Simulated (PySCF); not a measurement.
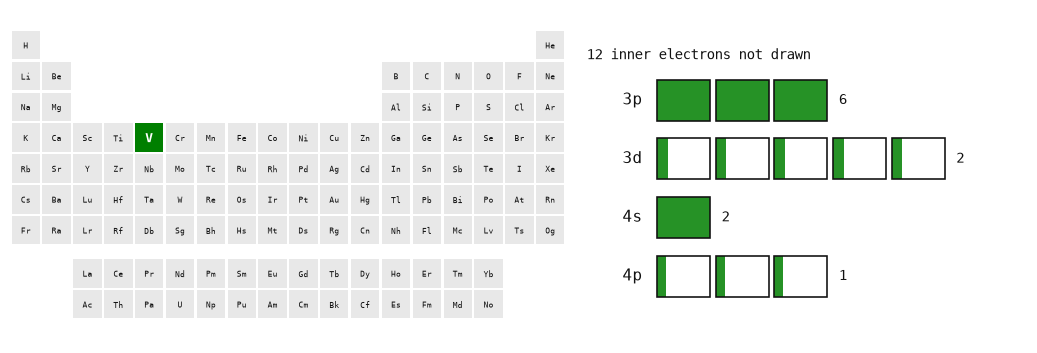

Figure 1. Left, the place of vanadium in the periodic table; right, the outer shells of the nominal configuration: a box for each of the 2l + 1 orbitals, shaded by the share of the shell that is filled, with the electron count at the right.

**V: atomic calculation**

V, configuration 1s2 2s2 2p6 3s2 3p6 3d2 4s2 4p1, multiplicity 4. Computed at this level: unrestricted LDA, x2c-QZVPPall, spin-free X2C-1e, Gaussian nucleus (PySCF).

**The program's output (extracts)**
```
damping factor = 0
level_shift factor = 0
DIIS = <class 'pyscf.scf.diis.CDIIS'>
diis_start_cycle = 1
diis_space = 10
diis_damp = 0
SCF conv_tol = 1e-09
SCF conv_tol_grad = None
number electrons alpha = 13  beta = 10
XC functionals = LDA,VWN
    P. A. M. Dirac.,  Math. Proc. Cambridge Philos. Soc. 26, 376 (1930)
    F. Bloch.,  Z. Phys. 57, 545 (1929)
    S. H. Vosko, L. Wilk, and M. Nusair.,  Can. J. Phys. 58, 1200 (1980)
cycle= 1 E= -946.74753700541  delta_E= -0.0216  |g|= 0.0557  |ddm|= 0.419
cycle= 2 E= -946.746813853315  delta_E= 0.000723  |g|= 0.0632  |ddm|= 0.201
cycle= 3 E= -946.748342917647  delta_E= -0.00153  |g|= 0.0114  |ddm|= 0.132
cycle= 4 E= -946.748387177344  delta_E= -4.43e-05  |g|= 0.00143  |ddm|= 0.0196
cycle= 5 E= -946.748387610623  delta_E= -4.33e-07  |g|= 0.000834  |ddm|= 0.0038
cycle= 6 E= -946.748387861334  delta_E= -2.51e-07  |g|= 0.000149  |ddm|= 0.00159
cycle= 7 E= -946.748387867219  delta_E= -5.88e-09  |g|= 3.37e-05  |ddm|= 0.000174
cycle= 8 E= -946.748387867506  delta_E= -2.88e-10  |g|= 5.29e-06  |ddm|= 3.11e-05
converged SCF energy = -946.748387867506  <S^2> = 3.7535954  2S+1 = 4.0017973
```

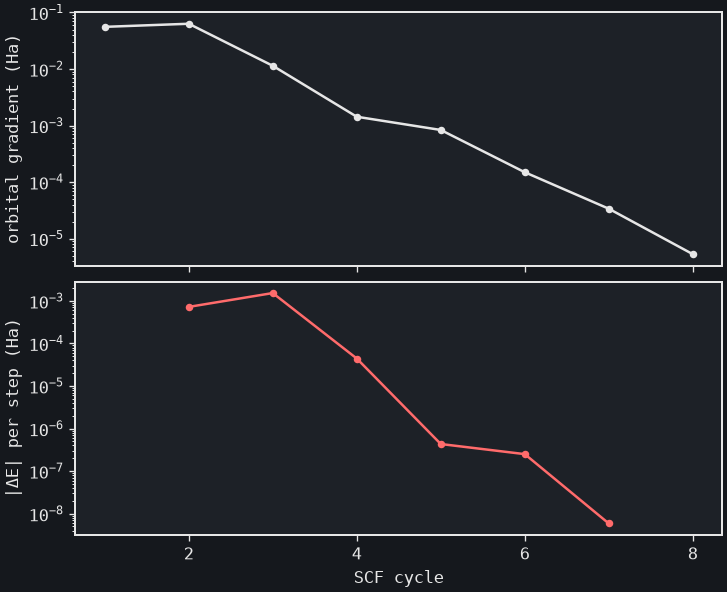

Figure 2. Convergence: orbital gradient and change of the energy from step to step (the smallest changes aren't drawn) against the SCF cycle. The residual falls almost steadily, with no more than small rises or pauses. It goes from 0.056 to 5.3×10⁻⁶ in 8 steps.

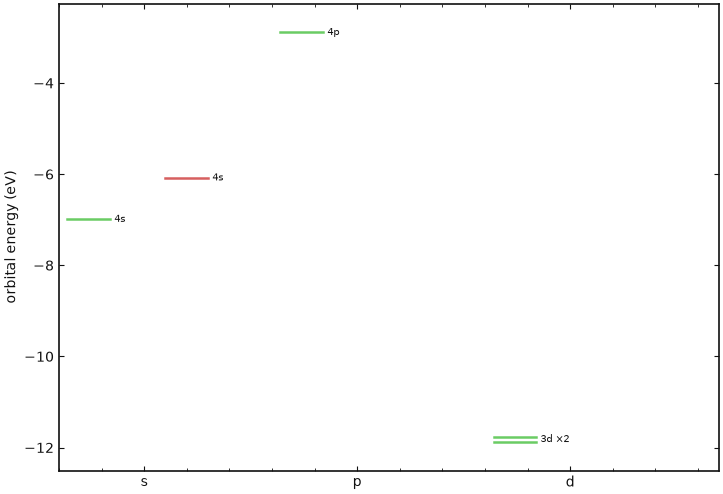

Figure 3. Orbital energies of the mean field, from the top down to −11.9 eV, by angular momentum, α spin at the left of each column and β at the right; ×n counts the orbitals under one label. Empty levels that the record names by l alone aren't drawn. The highest filled orbital is 4p α at −2.89 eV, the lowest empty one d α at −11.5 eV.

**Input**
```python
from pyscf import gto, scf, dft, mp, cc
import basis_set_exchange as bse
mol = gto.M(atom="V 0 0 0", charge=0, spin=3, symmetry="D2h",
            basis=gto.basis.parse(bse.get_basis("x2c-QZVPPall", elements=["V"], fmt="nwchem")),
            nucmod="G")
mf = dft.UKS(mol, xc="LDA,VWN").sfx2c1e()
mf.irrep_nelec = {'Ag': (5, 4), 'B1g': (1, 0), 'B1u': (2, 2), 'B2u': (3, 2), 'B3u': (2, 2)}
mf.kernel()
```

The script is an equivalent of what the driver set up; the driver started from orbitals of its own, so the log can be shorter than this script's would be, and it computed the properties (radii, ⟨L²⟩, response) afterwards. It held the occupations shell by shell, which the script's counts by irreducible representation don't always enforce.

**Key numbers**

```tsv
quantity	value
outcome	converged
total energy	−946.748388 hartree
⟨S²⟩	3.754
⟨L²⟩	13.94
SCF iterations	8
hardware	1 CPU thread, shared host
CPU time	0.56 s (integrals apart)
```

**Remarks**

The driver held the occupations shell by shell, and empty d levels lie below the filled 4p. The script shown fixes the counts by irreducible representation only, so by itself it can fall to another configuration. This is not the ground configuration of the species. ⟨L²⟩ departs from that of the intended term, so the determinant mixes terms.
